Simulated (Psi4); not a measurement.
Run report: CH4NSi, excited-state calculation

CH4NSi, multiplicity 2, computed with CIS/6-311+G**, UHF (Psi4 1.11).

The run did not end well. The geometry comes from this level: GFN2-xTB.

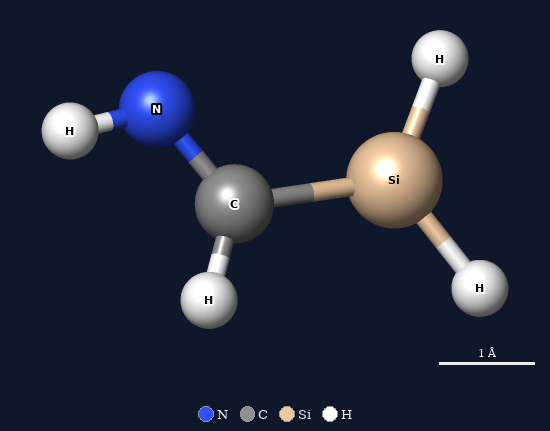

The input geometry (ball-and-stick view, seen at a tilt).

## The input (run.py)
```python
import psi4

psi4.set_memory(1600000000)
psi4.set_num_threads(1)
psi4.core.set_output_file('ch4nsi.out', False)

with open('ch4nsi.xyz') as f:
    atoms = ''.join(f.readlines()[2:])
mol = psi4.geometry('0 2\n' + atoms + 'symmetry c1\nno_reorient\nno_com')

psi4.set_options({
    'basis': '6-311+G**',
    'reference': 'uhf',
    'scf_type': 'cd',
    'tdscf_states': 5,
    'tdscf_tda': True,
    'diis': False,
    'scf_initial_accelerator': 'none',
    'guess': 'core',
    'maxiter': 75,
})

e_tot, wfn = psi4.energy('td-scf', return_wfn=True)
print(f'total energy {e_tot:.8f} hartree = {e_tot * 27.211386:.5f} eV')
for k, v in sorted(psi4.core.scalar_variables().items()):
    print(f'{k:45s} {v:18.10f}')
```

## File ch4nsi.xyz
```
7
CH4NSi
N     -1.548860    -0.132150    -0.159430
C     -0.314040    -0.117140    -0.518110
Si     0.986230     0.201460     0.727650
H     -2.206780    -0.315210    -0.914920
H      0.010790    -0.289530    -1.556520
H      0.698950     0.439760     2.123830
H      2.373720     0.212800     0.297500
```

Launch command:
```bash
python run.py
```

## Log
```
=> Loading Basis Set <=

    Name: 6-311+G**
    Role: ORBITAL
    Keyword: BASIS

         ---------------------------------------------------------
                                   SCF
                              UHF Reference
                        1 Threads,   1525 MiB Core
         ---------------------------------------------------------

  ==> Geometry <==

    Molecular point group: c1
    Full point group: C1

    Geometry (in Angstrom), charge = 0, multiplicity = 2:

       Center              X                  Y                   Z               Mass
    ------------   -----------------  -----------------  -----------------  -----------------
         N           -1.548860000000    -0.132150000000    -0.159430000000    14.003074004430
         C           -0.314040000000    -0.117140000000    -0.518110000000    12.000000000000
         SI           0.986230000000     0.201460000000     0.727650000000    27.976926534650
         H           -2.206780000000    -0.315210000000    -0.914920000000     1.007825032230
         H            0.010790000000    -0.289530000000    -1.556520000000     1.007825032230
         H            0.698950000000     0.439760000000     2.123830000000     1.007825032230
         H            2.373720000000     0.212800000000     0.297500000000     1.007825032230

  Running in c1 symmetry.

  Rotational constants: A =      1.39263  B =      0.18890  C =      0.16633 [cm^-1]
  Rotational constants: A =  41749.84807  B =   5662.96171  C =   4986.58198 [MHz]
  Nuclear repulsion =   91.149019540174649

  Charge       = 0
  Multiplicity = 2
  Electrons    = 31
  Nalpha       = 16
  Nbeta        = 15

  ==> Algorithm <==

  SCF Algorithm Type is CD.
  DIIS disabled.
  MOM disabled.
  Fractional occupation disabled.
  Guess Type is CORE.
  Energy threshold   = 1.00e-06
  Density threshold  = 1.00e-06
  Integral threshold = 1.00e-12

  ==> Primary Basis <==

  Basis Set: 6-311+G**
    Blend: 6-311+G**
    Number of shells: 50
    Number of basis functions: 98
    Number of Cartesian functions: 101
    Spherical Harmonics?: true
    Max angular momentum: 2

  ==> Integral Setup <==

  ==> CDJK: Cholesky-decomposed J/K Matrices <==

    J tasked:                     Yes
    K tasked:                     Yes
    wK tasked:                     No
    Integrals threads:              1
    Memory [MiB]:                1144
    Algorithm:                   Core
    Integral Cache:              NONE
    Schwarz Cutoff:             1E-12
    Cholesky tolerance:      1.00E-04
    No. Cholesky vectors:         388

  Minimum eigenvalue in the overlap matrix is 5.5581926955E-04.
  Reciprocal condition number of the overlap matrix is 7.4333753951E-05.
    Using symmetric orthogonalization.

  ==> Pre-Iterations <==

  SCF Guess: Core (One-Electron) Hamiltonian.

   -------------------------------------------------------
    Irrep   Nso     Nmo     Nalpha   Nbeta   Ndocc  Nsocc
   -------------------------------------------------------
     A         98      98      16      15      15       1
   -------------------------------------------------------
    Total      98      98      16      15      15       1
   -------------------------------------------------------

  ==> Iterations <==

                        Total Energy        Delta E     RMS |[F,P]|

   @UHF iter   1:  -304.32653642434713   -3.04327e+02   2.42531e-01
   @UHF iter   2:  -270.17906235338432    3.41475e+01   5.75053e-02
   @UHF iter   3:  -305.31386654579700   -3.51348e+01   1.79191e-01
   @UHF iter   4:  -235.54279358212216    6.97711e+01   1.02808e-01
   @UHF iter   5:  -303.83631753852444   -6.82935e+01   1.82394e-01
   @UHF iter   6:  -236.28537143399430    6.75509e+01   1.02179e-01
   @UHF iter   7:  -303.80526708569261   -6.75199e+01   1.82694e-01
   @UHF iter   8:  -236.36414547964435    6.74411e+01   1.02101e-01
   @UHF iter   9:  -303.80392217385770   -6.74398e+01   1.82711e-01
   @UHF iter  10:  -236.36970746577893    6.74342e+01   1.02096e-01
[... 55 lines of further cycles ...]
   @UHF iter  66:  -236.37009310345223    6.74338e+01   1.02095e-01
   @UHF iter  67:  -303.80384468837099   -6.74338e+01   1.82712e-01
   @UHF iter  68:  -236.37009310345218    6.74338e+01   1.02095e-01
   @UHF iter  69:  -303.80384468837138   -6.74338e+01   1.82712e-01
   @UHF iter  70:  -236.37009310345252    6.74338e+01   1.02095e-01
   @UHF iter  71:  -303.80384468837144   -6.74338e+01   1.82712e-01
   @UHF iter  72:  -236.37009310345195    6.74338e+01   1.02095e-01
   @UHF iter  73:  -303.80384468837156   -6.74338e+01   1.82712e-01
   @UHF iter  74:  -236.37009310345212    6.74338e+01   1.02095e-01
   @UHF iter  75:  -303.80384468837099   -6.74338e+01   1.82712e-01

PsiException: Could not converge SCF iterations in 75 iterations.

  Failed to converge.
```

## Outcome

```json
{"quantity": "outcome", "value": "not converged"}
{"quantity": "hardware", "value": "1 thread of Intel Xeon @ 2.60GHz (Ice Lake), 24 GiB of memory available, shared host"}
{"quantity": "wall time", "value": "7.2 s"}
{"quantity": "peak memory", "value": "0.2 GiB"}
```

Some settings of this run were drawn to be unusual or wrong (diis set to false; scf_initial_accelerator set to none; guess set to core; maxiter set to 75). The run did not converge: “psi4.driver.p4util.exceptions.SCFConvergenceError: Could not converge SCF iterations in 75 iterations.” Its last values are not results.
